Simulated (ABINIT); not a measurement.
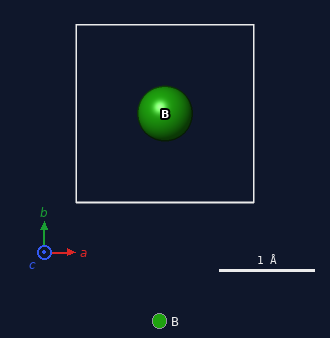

**Figure 1.** The input geometry (ball-and-stick view of the cell of the calculation, along the c axis). Near neighbours in the crystal (not all of them lie inside the picture): B has 6 B at 1.87 Å.

**Phonons q calculation, with input and output: B (part 1 of 2)**

System: B (Pm-3m, 1 atom in the cell).
Method: Kohn-Sham DFT of a periodic cell, AM05, PseudoDojo NC SR PBEsol v0.4 stringent, no spin polarisation (ABINIT 10.8.3).

The structure was built on a prototype by a generator; it need not be a known phase.

### The input
```
# Datasets
ndtset 3

# Pseudopotentials
pp_dirpath "./"
pseudos "B.upf"

# Structure
acell 3*1.0
rprim
     3.5382840595     0.0000000000     0.0000000000
     0.0000000000     3.5382840595     0.0000000000
     0.0000000000     0.0000000000     3.5382840595
ntypat 1
znucl 5
natom 1
typat 1
chkprim 0
chksymtnons 0
tolsym 1.0e-6
xred
            1/2            1/2            1/2

# Plane-wave basis
ecut 38.0
ecutsm 0.5

# k points
ngkpt 10 10 10
nshiftk 1
shiftk 0.5 0.5 0.5

# Exchange and correlation
ixc -120135

# Bands and occupations
nband 10
occopt 3
tsmear 0.05 eV

# SCF cycle
nstep 80

# Output
prteig 0
prtebands 0
prtwf 0
prtden 0
prtpot 0

# Dataset 1: ground state
kptopt1 1
tolvrs1 1.0e-15
prtwf1 1
tolwfr1 1.0e-14
nbdbuf1 4
nline1 6

# Dataset 2: atomic displacements at q = 0.5 0.5 0.5
rfphon2 1
rfatpol2 1 1
rfdir2 1 1 1
getwfk2 1
kptopt2 3
nqpt2 1
qpt2 1/2 1/2 1/2
tolvrs2 1.0e-9

# Dataset 3: atomic displacements at q = 0.0 0.5 0.0
rfphon3 1
rfatpol3 1 1
rfdir3 1 1 1
getwfk3 1
kptopt3 3
nqpt3 1
qpt3 0.0 1/2 0.0
tolvrs3 1.0e-9
```

Launched with:
```bash
abinit run.abi > log 2>&1
```

### What the program printed
```
.Version 10.8.3 of ABINIT
 DATASET    1 : space group Pm -3 m (#221); Bravais cP (primitive cubic)
================================================================================
 Values of the parameters that define the memory need for DATASET  1.
     intxc =       0    ionmov =       0      iscf =       7    lmnmax =       4
     lnmax =       4     mgfft =      20  mpssoang =       2    mqgrid =    3001
     natom =       1  nloc_mem =       1    nspden =       1   nspinor =       1
    nsppol =       1      nsym =      48    n1xccc =    2501    ntypat =       1
    occopt =       3   xclevel =       2
       mpw =         506          nfft =        8000          nkpt =          35
================================================================================
================================================================================

 DATASET    2 : space group Pm -3 m (#221); Bravais cP (primitive cubic)
================================================================================
 Values of the parameters that define the memory need for DATASET  2 (RF).
     intxc =       0      iscf =       7    lmnmax =       4     lnmax =       4
     mgfft =      20  mpssoang =       2    mqgrid =    3001     natom =       1
  nloc_mem =       1    nspden =       1   nspinor =       1    nsppol =       1
      nsym =      48    n1xccc =    2501    ntypat =       1    occopt =       3
   xclevel =       2
      nfft =        8000          nkpt =        1000
================================================================================
================================================================================

 DATASET    3 : space group Pm -3 m (#221); Bravais cP (primitive cubic)
================================================================================
 Values of the parameters that define the memory need for DATASET  3 (RF).
     intxc =       0      iscf =       7    lmnmax =       4     lnmax =       4
     mgfft =      20  mpssoang =       2    mqgrid =    3001     natom =       1
  nloc_mem =       1    nspden =       1   nspinor =       1    nsppol =       1
      nsym =      48    n1xccc =    2501    ntypat =       1    occopt =       3
   xclevel =       2
      nfft =        8000          nkpt =        1000
================================================================================
================================================================================

--------------------------------------------------------------------------------
------------- Echo of variables that govern the present computation ------------
--------------------------------------------------------------------------------
 -outvars: echo values of preprocessed input variables --------
            acell      1.0000000000E+00  1.0000000000E+00  1.0000000000E+00 Bohr
              amu      1.08110000E+01
          chkprim           0
      chksymtnons           0
             ecut      3.80000000E+01 Hartree
           ecutsm      5.00000000E-01 Hartree
           getwfk1          0
           getwfk2          1
           getwfk3          1
              ixc     -120135
           jdtset        1    2    3
                       outvar_i_n : Printing only first  50 k-points.
           kptopt1          1
           kptopt2          3
           kptopt3          3
         kptrlatt       10    0    0      0   10    0      0    0   10
          kptrlen      3.53828406E+01
            natom           1
            nband1         10
            nband2         10
            nband3         10
           nbdbuf1          4
           nbdbuf2          2
           nbdbuf3          2
           ndtset           3
            ngfft          20      20      20
             nkpt1         35
             nkpt2       1000
             nkpt3       1000
            nline1          6
            nline2          4
            nline3          4
             nqpt1          0
             nqpt2          1
             nqpt3          1
            nstep          80
             nsym          48
           ntypat           1
                       prtocc : prtvol=0, do not print more k-points.
                       prtocc : prtvol=0, do not print more k-points.
           occopt           3
        optdriver1          0
        optdriver2          1
        optdriver3          1
           prtden           0
        prtebands           0
           prteig           0
            prtwf1          1
            prtwf2          0
            prtwf3          0
              qpt1     0.00000000E+00  0.00000000E+00  0.00000000E+00
              qpt2     5.00000000E-01  5.00000000E-01  5.00000000E-01
              qpt3     0.00000000E+00  5.00000000E-01  0.00000000E+00
           rfphon1          0
           rfphon2          1
           rfphon3          1
            rprim      3.5382840595E+00  0.0000000000E+00  0.0000000000E+00
                       0.0000000000E+00  3.5382840595E+00  0.0000000000E+00
                       0.0000000000E+00  0.0000000000E+00  3.5382840595E+00
           shiftk      5.00000000E-01  5.00000000E-01  5.00000000E-01
          spgroup         221
           tolsym      1.00000000E-06
           tolvrs1     1.00000000E-15
           tolvrs2     1.00000000E-09
           tolvrs3     1.00000000E-09
           tolwfr1     1.00000000E-14
           tolwfr2     0.00000000E+00
           tolwfr3     0.00000000E+00
           tsmear      1.83746611E-03 Hartree
            typat      1
                       outvars : Printing only first  50 k-points.
           xangst      9.3618964436E-01  9.3618964436E-01  9.3618964436E-01
            xcart      1.7691420297E+00  1.7691420297E+00  1.7691420297E+00
             xred      5.0000000000E-01  5.0000000000E-01  5.0000000000E-01
            znucl        5.00000

================================================================================

 chkinp: Checking input parameters for consistency, jdtset=   1.

 chkinp: Checking input parameters for consistency, jdtset=   2.

 chkinp: Checking input parameters for consistency, jdtset=   3.

================================================================================
== DATASET  1 ==================================================================

--- !DatasetInfo
iteration_state: {dtset: 1, }
dimensions: {natom: 1, nkpt: 35, mband: 10, nsppol: 1, nspinor: 1, nspden: 1, mpw: 506, }
cutoff_energies: {ecut:  38.0, pawecutdg:  -1.0, }
electrons: {nelect:   3.00000000E+00, charge:   0.00000000E+00, occopt:   3.00000000E+00, tsmear:   1.83746611E-03, }
meta: {optdriver: 0, ionmov: 0, optcell: 0, iscf: 7, paral_kgb: 0, }
...

 Real(R)+Recip(G) space primitive vectors, cartesian coordinates (Bohr,Bohr^-1):
 R(1)=  3.5382841  0.0000000  0.0000000  G(1)=  0.2826229  0.0000000  0.0000000
 R(2)=  0.0000000  3.5382841  0.0000000  G(2)=  0.0000000  0.2826229  0.0000000
 R(3)=  0.0000000  0.0000000  3.5382841  G(3)=  0.0000000  0.0000000  0.2826229
 Unit cell volume ucvol=  4.4297385E+01 bohr^3
 Angles (23,13,12)=  9.00000000E+01  9.00000000E+01  9.00000000E+01 degrees

 getcut: wavevector=  0.0000  0.0000  0.0000  ngfft=  20  20  20
         ecut(hartree)=     38.000   => boxcut(ratio)=   2.03695

--- Pseudopotential description ------------------------------------------------
- pspini: atom type   1  psp file is ./B.upf
   5.00000   3.00000  180301                  znucl, zion, pspdat
12 -116133 1 -1 1534                          pspcod,pspxc,lmax,lloc,mmax
     nproj     2     2

   9.60463528E+00                                ecore*ucvol(ha*bohr**3)
--------------------------------------------------------------------------------

================================================================================

--- !BeginCycle
iteration_state: {dtset: 1, }
solver: {iscf: 7, nstep: 80, nline: 6, wfoptalg: 0, }
tolerances: {tolwfr: 1.00E-14, tolvrs: 1.00E-15, }
...

     iter   Etot(hartree)      deltaE(h)  residm     vres2
 ETOT  1  -2.8894812194668    -2.889E+00 4.499E-02 3.516E-01
 ETOT  2  -2.8925981166887    -3.117E-03 4.681E-08 3.526E-03
 ETOT  3  -2.8925987288175    -6.121E-07 3.275E-07 1.467E-05
 ETOT  4  -2.8925987306240    -1.807E-09 9.674E-10 9.271E-08
 ETOT  5  -2.8925987306318    -7.760E-12 7.035E-12 1.410E-10
 ETOT  6  -2.8925987306318    -2.842E-14 9.908E-15 9.963E-14
 ETOT  7  -2.8925987306318     1.465E-14 9.883E-15 1.009E-16

 At SCF step    7  max residual=  9.88E-15 < tolwfr=  1.00E-14 AND vres2   =  1.01E-16 < tolvrs=  1.00E-15 =>converged.

 Cartesian components of stress tensor (hartree/bohr^3)
  sigma(1 1)= -6.30431866E-05  sigma(3 2)=  0.00000000E+00
  sigma(2 2)= -6.30431866E-05  sigma(3 1)=  0.00000000E+00
  sigma(3 3)= -6.30431866E-05  sigma(2 1)=  0.00000000E+00

--- !ResultsGS
iteration_state: {dtset: 1, }
comment   : Summary of ground state results
lattice_vectors:
- [  3.5382841,   0.0000000,   0.0000000, ]
- [  0.0000000,   3.5382841,   0.0000000, ]
- [  0.0000000,   0.0000000,   3.5382841, ]
lattice_lengths: [   3.53828,    3.53828,    3.53828, ]
lattice_angles: [ 90.000,  90.000,  90.000, ] # degrees, (23, 13, 12)
lattice_volume:   4.4297385E+01
convergence: {deltae:  1.465E-14, res2:  1.009E-16, residm:  9.883E-15, diffor: null, }
etotal    :  -2.89259873E+00
entropy   :   0.00000000E+00
fermie    :   3.19668189E-01
cartesian_stress_tensor: # hartree/bohr^3
- [ -6.30431866E-05,   0.00000000E+00,   0.00000000E+00, ]
- [  0.00000000E+00,  -6.30431866E-05,   0.00000000E+00, ]
- [  0.00000000E+00,   0.00000000E+00,  -6.30431866E-05, ]
pressure_GPa:   1.8548E+00
xred      :
- [  5.0000E-01,   5.0000E-01,   5.0000E-01,  B]
cartesian_forces: # hartree/bohr
- [ -0.00000000E+00,  -0.00000000E+00,  -0.00000000E+00, ]
force_length_stats: {min:   0.00000000E+00, max:   0.00000000E+00, mean:   0.00000000E+00, }
...

 Integrated electronic density in atomic spheres:
 ------------------------------------------------
 Atom  Sphere_radius  Integrated_density
    1        2.00000          2.59994872
================================================================================

 ----iterations are completed or convergence reached----

 Mean square residual over all n,k,spin=   43.631E-16; max=  98.829E-16
 reduced coordinates (array xred) for    1 atoms
       0.500000000000      0.500000000000      0.500000000000
 rms dE/dt=  0.0000E+00; max dE/dt=  0.0000E+00; dE/dt below (all hartree)
    1       0.000000000000      0.000000000000      0.000000000000

 cartesian coordinates (angstrom) at end:
    1      0.93618964435926     0.93618964435926     0.93618964435926

 cartesian forces (hartree/bohr) at end:
    1     -0.00000000000000    -0.00000000000000    -0.00000000000000
 frms,max,avg= 0.0000000E+00 0.0000000E+00   0.000E+00  0.000E+00  0.000E+00 h/b
```

Run time: the ABINIT run behind this took 54 s on one thread of Arm Neoverse V1. The host was shared, so the time is rough.
